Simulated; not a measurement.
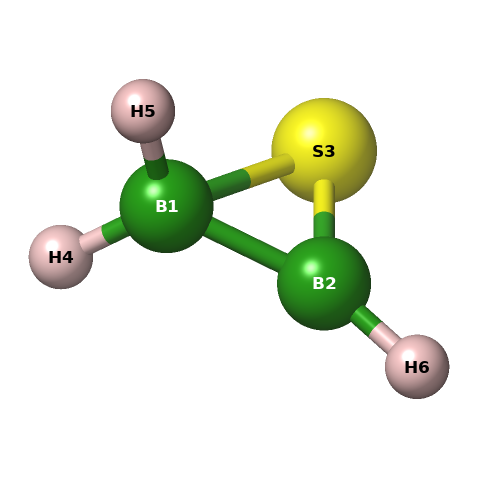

Numbered structure. State: charge −1, singlet. The geometry was computed by an optimisation with PBE0-D4/def2-TZVPD. No frequency run is at hand to confirm it as a minimum.

### Which bond is the longest?

B1–S3, 2.076 Å.

Timing: the PBE0-D4/def2-TZVPD run behind this (6 atoms in its input) needed 24 s of wall time on 2 threads of Arm Neoverse V1. The host was shared, and the program was a development build.
